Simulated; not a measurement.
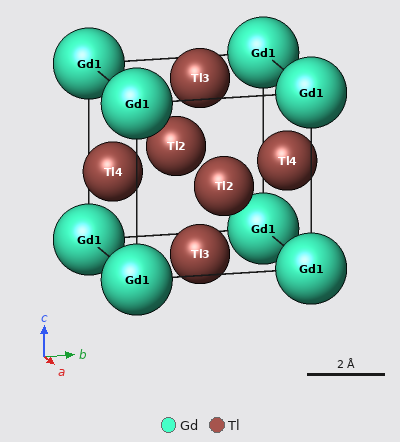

**Figure 1.** The structure as given in the input (spheres-only view of the cell of the calculation, seen slightly off an axis; atoms are numbered from 1 in the order of the input). An atom can appear more than once, as a periodic image.

## Geometry relaxation of GdTl3 (part 1 of 2)

- system: GdTl3 (Pm-3m, 4 atoms in the cell)
- method: DFT, PBEsol, plane waves, PAW, spin-polarised

The structure was built on a prototype by a generator; it need not be a known phase. Figures and captions count atoms from 1; the log counts them from 0 in places.

Log
```
The last accepted step is kept in [file] (removed where the run ends without a failure and the disk answers)
Engine: dft, aarch64-unknown-linux-gnu
Pseudopotentials: kind: paw
Pseudopotential: Gd, paw, valence charge 18, recommended cutoff 420 eV (normal), Gd.paw
Pseudopotential: Tl, paw, valence charge 13, recommended cutoff 420 eV (normal), Tl.paw
Functional definition: PBEsol
  exchange = pbesol_x
  correlation = pbesol_c
Crystal: 4 atoms, lattice volume = 104.193 Å³
Basis set: ecut = 420 eV, 2007 PW (Γ), exchange–correlation on 64×64×64 points (8 copies of the dense FFT grid, shifted against one another)
Bands: 39, of which v1, the nominal top of the filled ones, is band 29 counted from 1 (28 counted from 0)
Symmetry: 48 space group operations
Space group: Pm-3m (ITA 221), of the structure as read, at distance tolerance 4.7e-5 Å
Magnetic group: BNS 221.92 (UNI 1594), of the structure as read, at distance tolerance 4.7e-5 Å
k-points: 20 of 216
Non-local potential: Gd, projectors of the file, l = 0: 3, l = 1: 2, l = 2: 2, l = 3: 3
Non-local potential: Tl, projectors of the file, l = 0: 2, l = 1: 2, l = 2: 2, l = 3: 1
PAW form: soft (Blöchl's): semilocal exchange-correlation on the pseudo side does not see the compensation charge
PAW frozen core: Gd, regenerated for the run's functional, and the local potential with it (the file was generated under x = pbe(κ = 0.804, μ = 0.2195149727645171), c = pbe(β = 0.06672455060314922))
PAW frozen core: Tl, regenerated for the run's functional, and the local potential with it (the file was generated under x = pbe(κ = 0.804, μ = 0.2195149727645171), c = pbe(β = 0.06672455060314922))
PAW one-centre angular grid: Gd, 590 points (default); XC on 64 Gauss nodes
PAW one-centre angular grid: Tl, 590 points (default); XC on 64 Gauss nodes
Initial density: superposition of atomic densities (chi_scale 0.1, normalization cell)
Starting moments: Σ|m| = 7.62 μB on 1 of 4 sites
Initial wavefunctions: pseudopotential atomic-orbital guess
Functional: x = pbesol(κ = 0.804, μ = 0.12345679012345678), c = pbesol(β = 0.046)
iter 1 solved again at ethr=2.74e-3 eV; its pass at ethr=3.10e-3 eV (dr2=1.56e0 eV) is discarded
SCF iter   1: F=—  HF=-43114.197962 eV  |F-HF|=—  |Δ(HF+E_count)|=         —  Δρ=1.50e-1 (↑1.22e-1 ↓1.50e-1)  dr2=1.57e0  dr2_m=1.76e1  M=7.316 μB ∫|m|=7.565 μB  β_m=1.00  ethr=2.74e-3  ⟨swp⟩=1.0  Hψ=7727  notcnv=0
preconditioner: auto → Kerker (q_TF=auto, 2.467 Å⁻¹)  [metal: Δε(μ)=0.033 eV  Ē_g=11.537 eV  σ=0.050 eV  W_gap=0.36  n_scr=26 (ndim 8)  ℏωp=27.0 eV  f_vac=0.000  D(μ)=2.11/eV (n_scr^D=18)]
spin=Collinear: Kerker preconditioning applied to the charge; magnetization (m = ρ↑ − ρ↓) channel mixes plain (no charge-response kernel on spin).
SCF iter   2: F=—  HF=-43111.080413 eV  |F-HF|=—  |Δ(HF+E_count)|=    3.12e0  Δρ=2.45e-2 (↑1.02e-2 ↓2.45e-2)  dr2=1.43e0  dr2_m=1.27e-1  M=6.753 μB ∫|m|=6.815 μB  β_m=0.30  ethr=2.74e-3  ⟨swp⟩=2.5  Hψ=3202  notcnv=0
SCF iter   3: F=—  HF=-43114.181594 eV  |F-HF|=—  |Δ(HF+E_count)|=    3.10e0  Δρ=2.84e-2 (↑6.92e-3 ↓2.84e-2)  dr2=9.84e-1  dr2_m=1.80e-1  M=7.151 μB ∫|m|=7.303 μB  β_m=1.00  ethr=2.51e-3  ⟨swp⟩=2.6  Hψ=3019  notcnv=0  defer=42
SCF iter   4: F=—  HF=-43114.957454 eV  |F-HF|=—  |Δ(HF+E_count)|=   7.76e-1  Δρ=1.15e-2 (↑9.81e-3 ↓1.15e-2)  dr2=5.28e-1  dr2_m=9.46e-4  M=7.126 μB ∫|m|=7.250 μB  β_m=0.30  ethr=1.73e-3  ⟨swp⟩=3.0  Hψ=2946  notcnv=0  defer=85
SCF iter   5: F=—  HF=-43115.672323 eV  |F-HF|=—  |Δ(HF+E_count)|=   7.15e-1  Δρ=1.44e-2 (↑2.71e-3 ↓1.44e-2)  dr2=1.71e-1  dr2_m=5.50e-2  M=6.917 μB ∫|m|=6.982 μB  β_m=0.30  ethr=9.26e-4  ⟨swp⟩=2.9  Hψ=2989  notcnv=0  defer=98
SCF iter   6: F=—  HF=-43116.055183 eV  |F-HF|=—  |Δ(HF+E_count)|=   3.83e-1  Δρ=3.91e-3 (↑3.91e-3 ↓3.34e-3)  dr2=5.39e-3  dr2_m=1.05e-2  M=7.027 μB ∫|m|=7.100 μB  β_m=0.30  ethr=2.99e-4  ⟨swp⟩=2.4  Hψ=3232  notcnv=0  defer=99
SCF iter   7: F=—  HF=-43116.226263 eV  |F-HF|=—  |Δ(HF+E_count)|=   1.71e-1  Δρ=5.64e-3 (↑2.44e-3 ↓5.64e-3)  dr2=2.19e-2  dr2_m=1.36e-2  M=7.113 μB ∫|m|=7.185 μB  β_m=1.00  ethr=9.46e-6  ⟨swp⟩=2.4  Hψ=2962  notcnv=0  defer=99
SCF iter   8: F=—  HF=-43116.289494 eV  |F-HF|=—  |Δ(HF+E_count)|=   6.32e-2  Δρ=1.57e-3 (↑1.57e-3 ↓1.00e-3)  dr2=7.26e-3  dr2_m=8.70e-5  M=7.108 μB ∫|m|=7.175 μB  β_m=0.30  ethr=9.46e-6  ⟨swp⟩=2.0  Hψ=2294  notcnv=0  defer=99
SCF iter   9: F=—  HF=-43116.340536 eV  |F-HF|=—  |Δ(HF+E_count)|=   5.10e-2  Δρ=1.63e-3 (↑7.94e-4 ↓1.63e-3)  dr2=9.12e-4  dr2_m=1.39e-3  M=7.079 μB ∫|m|=7.142 μB  β_m=0.30  ethr=9.46e-6  ⟨swp⟩=2.0  Hψ=2747  notcnv=0  defer=99
Mixer restart at iter 9: flushing history
spin-set hold released at iteration 9 (site moments contracting): the magnetisation degrees of freedom join the quasi-Newton model from the next iteration; the mixer history was flushed
SCF iter  10: F=—  HF=-43116.366404 eV  |F-HF|=—  |Δ(HF+E_count)|=   2.59e-2  Δρ=7.57e-4 (↑7.57e-4 ↓5.26e-4)  dr2=1.50e-3  dr2_m=3.15e-5  M=7.104 μB ∫|m|=7.168 μB  β_m=0.65  ethr=1.60e-6  ⟨swp⟩=2.0  Hψ=2916  notcnv=0  defer=99
SCF iter  11: F=—  HF=-43116.426777 eV  |F-HF|=—  |Δ(HF+E_count)|=   6.04e-2  Δρ=1.54e-2 (↑2.12e-3 ↓1.54e-2)  dr2=2.95e-1  dr2_m=4.73e-2  M=6.924 μB ∫|m|=6.974 μB  β_m=0.41  ethr=1.60e-6  ⟨swp⟩=3.5  Hψ=3918  notcnv=0  defer=99  recentre
SCF iter  12: F=—  HF=-43116.393349 eV  |F-HF|=—  |Δ(HF+E_count)|=   3.34e-2  Δρ=1.38e-3 (↑1.84e-4 ↓1.38e-3)  dr2=2.51e-3  dr2_m=3.92e-4  M=7.114 μB ∫|m|=7.178 μB  β_m=0.57  ethr=1.60e-6  ⟨swp⟩=3.0  Hψ=3578  notcnv=0  defer=99
SCF iter  13: F=—  HF=-43116.393160 eV  |F-HF|=—  |Δ(HF+E_count)|=   1.89e-4  Δρ=8.88e-4 (↑1.41e-4 ↓8.88e-4)  dr2=1.12e-3  dr2_m=1.49e-4  M=7.113 μB ∫|m|=7.176 μB  β_m=0.62  ethr=1.60e-6  ⟨swp⟩=1.1  Hψ=1549  notcnv=0  defer=99
SCF iter  14: F=—  HF=-43116.392999 eV  |F-HF|=—  |Δ(HF+E_count)|=   1.61e-4  Δρ=1.59e-4 (↑3.18e-5 ↓1.59e-4)  dr2=4.03e-5  dr2_m=4.89e-6  M=7.109 μB ∫|m|=7.170 μB  β_m=0.59  ethr=1.60e-6  ⟨swp⟩=1.2  Hψ=1504  notcnv=0  defer=99
SCF iter  15: F=—  HF=-43116.393008 eV  |F-HF|=—  |Δ(HF+E_count)|=   9.78e-6  Δρ=4.02e-5 (↑1.13e-5 ↓4.02e-5)  dr2=2.26e-6  dr2_m=2.33e-7  M=7.107 μB ∫|m|=7.168 μB  β_m=0.76  ethr=7.06e-8  ⟨swp⟩=2.1  Hψ=2333  notcnv=0  defer=103
SCF iter  16: F=—  HF=-43116.393009 eV  |F-HF|=—  |Δ(HF+E_count)|=   3.78e-7  Δρ=1.54e-5 (↑3.57e-6 ↓1.54e-5)  dr2=3.26e-7  dr2_m=3.93e-8  M=7.107 μB ∫|m|=7.168 μB  β_m=0.88  ethr=3.97e-9  ⟨swp⟩=2.0  Hψ=2251  notcnv=0  defer=103
SCF iter  17: F=-43116.393009 eV  HF=-43116.393009 eV  |F-HF|=3.75e-8  |Δ(HF+E_count)|=   3.67e-8  Δρ=4.71e-6 (↑8.52e-7 ↓4.71e-6)  dr2=3.34e-8  dr2_m=5.00e-9  M=7.107 μB ∫|m|=7.169 μB  ethr=1.75e-10  ⟨swp⟩=8.7  Hψ=6264  notcnv=0
SCF 1 converged in 17 iterations: F = -43116.393009 eV  dr2 = 3.34e-8
  greatest PAW one-centre occupation: 0.998 electrons in one spin orbital (limit 2), on the Gd atom at site 0 (counted from 0), in its partial waves of l = 0
relax step   1: F+E_penalty+E_count = -43116.39300861 eV  Δ(F+E_penalty+E_count) = +0.000e0 eV  max|allowed force component| = 6.843e-29 eV/Å  Δτ_max = 0.0000 Å  P = -0.370 GPa  Ω = 104.193 Å³  (17 SCF iters, dr2 threshold 1.00e-7 eV, accepted)
Crystal: 4 atoms, lattice volume = 103.219 Å³
Initial density: handed on by an earlier stage of this run
Starting moments: Σ|m| = 7.62 μB on 1 of 4 sites; this step starts from the density that it was given
Initial wavefunctions: those handed on with the density
iter 1 solved again at ethr=1.07e-6 eV; its pass at ethr=3.10e-3 eV (dr2=6.09e-4 eV) is discarded
SCF iter   1: F=—  HF=-43116.393900 eV  |F-HF|=—  |Δ(HF+E_count)|=         —  Δρ=1.44e-3 (↑7.90e-4 ↓1.44e-3)  dr2=8.05e-4  dr2_m=1.09e-3  M=7.116 μB ∫|m|=7.179 μB  β_m=0.30  ethr=1.07e-6  ⟨swp⟩=2.2  Hψ=7279  notcnv=0
preconditioner: auto → Kerker (q_TF=auto, 2.471 Å⁻¹)  [metal: Δε(μ)=0.072 eV  Ē_g=12.118 eV  σ=0.050 eV  W_gap=0.49  n_scr=26 (ndim 8)  ℏωp=27.1 eV  f_vac=0.000  D(μ)=1.31/eV (n_scr^D=6)]
spin=Collinear: Kerker preconditioning applied to the charge; magnetization (m = ρ↑ − ρ↓) channel mixes plain (no charge-response kernel on spin).
SCF iter   2: F=—  HF=-43116.393915 eV  |F-HF|=—  |Δ(HF+E_count)|=   1.49e-5  Δρ=6.88e-4 (↑6.58e-4 ↓6.88e-4)  dr2=4.36e-4  dr2_m=3.98e-4  M=7.112 μB ∫|m|=7.173 μB  β_m=0.42  ethr=1.07e-6  ⟨swp⟩=2.0  Hψ=2274  notcnv=0
SCF iter   3: F=—  HF=-43116.393972 eV  |F-HF|=—  |Δ(HF+E_count)|=   5.72e-5  Δρ=6.42e-4 (↑3.34e-4 ↓6.42e-4)  dr2=1.99e-4  dr2_m=2.08e-4  M=7.114 μB ∫|m|=7.176 μB  β_m=0.58  ethr=7.65e-7  ⟨swp⟩=2.0  Hψ=2356  notcnv=0
SCF iter   4: F=—  HF=-43116.393981 eV  |F-HF|=—  |Δ(HF+E_count)|=   8.76e-6  Δρ=6.35e-5 (↑3.55e-5 ↓6.35e-5)  dr2=1.52e-5  dr2_m=7.45e-7  M=7.111 μB ∫|m|=7.172 μB  β_m=0.77  ethr=3.49e-7  ⟨swp⟩=2.1  Hψ=2677  notcnv=0
SCF iter   5: F=—  HF=-43116.393978 eV  |F-HF|=—  |Δ(HF+E_count)|=   2.57e-6  Δρ=2.96e-5 (↑1.19e-5 ↓2.96e-5)  dr2=2.73e-6  dr2_m=1.21e-7  M=7.111 μB ∫|m|=7.171 μB  β_m=0.82  ethr=2.67e-8  ⟨swp⟩=1.6  Hψ=1740  notcnv=0
SCF iter   6: F=-43116.393977 eV  HF=-43116.393978 eV  |F-HF|=1.90e-7  |Δ(HF+E_count)|=   4.97e-7  Δρ=1.17e-5 (↑4.75e-6 ↓1.17e-5)  dr2=2.76e-7  dr2_m=2.10e-8  M=7.111 μB ∫|m|=7.171 μB  ethr=6.02e-10  ⟨swp⟩=3.2  Hψ=5638  notcnv=0
SCF 2 converged in 6 iterations: F = -43116.393977 eV  dr2 = 2.76e-7
relax step   2: F+E_penalty+E_count = -43116.39397732 eV  Δ(F+E_penalty+E_count) = -9.687e-4 eV  max|allowed force component| = 2.010e-29 eV/Å  Δτ_max = 0.0000 Å  P = +0.152 GPa  Ω = 103.219 Å³  energy of the carried Pulay correction = +2.883e-4 eV  (6 SCF iters, dr2 threshold 3.43e-7 eV, accepted)
Crystal: 4 atoms, lattice volume = 103.500 Å³
iter 1 solved again at ethr=9.24e-8 eV; its pass at ethr=3.10e-3 eV (dr2=5.26e-5 eV) is discarded
SCF iter   1: F=—  HF=-43116.394017 eV  |F-HF|=—  |Δ(HF+E_count)|=         —  Δρ=4.22e-4 (↑2.32e-4 ↓4.22e-4)  dr2=6.78e-5  dr2_m=9.45e-5  M=7.108 μB ∫|m|=7.168 μB  β_m=0.30  ethr=9.24e-8  ⟨swp⟩=2.2  Hψ=7231  notcnv=0
preconditioner: auto → Kerker (q_TF=auto, 2.470 Å⁻¹)  [metal: Δε(μ)=0.051 eV  Ē_g=12.125 eV  σ=0.050 eV  W_gap=0.44  n_scr=26 (ndim 8)  ℏωp=27.1 eV  f_vac=0.000  D(μ)=1.53/eV (n_scr^D=6)]
spin=Collinear: Kerker preconditioning applied to the charge; magnetization (m = ρ↑ − ρ↓) channel mixes plain (no charge-response kernel on spin).
SCF iter   2: F=—  HF=-43116.394019 eV  |F-HF|=—  |Δ(HF+E_count)|=   2.14e-6  Δρ=1.93e-4 (↑1.93e-4 ↓1.88e-4)  dr2=3.87e-5  dr2_m=3.18e-5  M=7.109 μB ∫|m|=7.170 μB  β_m=0.40  ethr=9.24e-8  ⟨swp⟩=1.6  Hψ=2135  notcnv=0
SCF iter   3: F=—  HF=-43116.394023 eV  |F-HF|=—  |Δ(HF+E_count)|=   3.99e-6  Δρ=1.86e-4 (↑1.10e-4 ↓1.86e-4)  dr2=1.62e-5  dr2_m=1.93e-5  M=7.109 μB ∫|m|=7.169 μB  β_m=0.64  ethr=6.79e-8  ⟨swp⟩=2.0  Hψ=1833  notcnv=0
SCF iter   4: F=—  HF=-43116.394025 eV  |F-HF|=—  |Δ(HF+E_count)|=   1.98e-6  Δρ=1.66e-5 (↑9.47e-6 ↓1.66e-5)  dr2=1.14e-6  dr2_m=4.40e-8  M=7.110 μB ∫|m|=7.170 μB  β_m=0.81  ethr=2.84e-8  ⟨swp⟩=2.0  Hψ=2683  notcnv=0
SCF iter   5: F=—  HF=-43116.394025 eV  |F-HF|=—  |Δ(HF+E_count)|=   1.77e-7  Δρ=7.62e-6 (↑2.71e-6 ↓7.62e-6)  dr2=1.39e-7  dr2_m=1.13e-8  M=7.110 μB ∫|m|=7.171 μB  β_m=0.86  ethr=1.99e-9  ⟨swp⟩=1.7  Hψ=1742  notcnv=0
SCF iter   6: F=-43116.394025 eV  HF=-43116.394025 eV  |F-HF|=1.70e-8  |Δ(HF+E_count)|=   2.24e-8  Δρ=3.19e-6 (↑1.26e-6 ↓3.19e-6)  dr2=2.09e-8  dr2_m=1.31e-9  M=7.110 μB ∫|m|=7.170 μB  ethr=1.01e-10  ⟨swp⟩=4.6  Hψ=5013  notcnv=0
SCF 3 converged in 6 iterations: F = -43116.394025 eV  dr2 = 2.09e-8
relax step   3: F+E_penalty+E_count = -43116.39402469 eV  Δ(F+E_penalty+E_count) = -4.737e-5 eV  max|allowed force component| = 6.843e-29 eV/Å  Δτ_max = 0.0000 Å  P = -0.002 GPa  Ω = 103.500 Å³  energy of the carried Pulay correction = +2.048e-4 eV  (6 SCF iters, dr2 threshold 5.74e-8 eV, accepted)
Initial wavefunctions: pseudopotential atomic-orbital guess (no wavefunctions were taken with the density)
iter 1 solved again at ethr=8.81e-9 eV; its pass at ethr=3.10e-3 eV (dr2=5.02e-6 eV) is discarded
```

Run time: the run behind this (4 atoms in its input) needed 6.9 s (wall time) on 8 threads of Arm Neoverse V2, with a peak memory of 0.57 GiB. Command: `dft run input.yaml --threads 8 --pin off --max-ram 14336MiB --backend cpu --events-out ev --progress --plain --runs-dir out`. The host was shared, so the time is rough. The program was a development build.
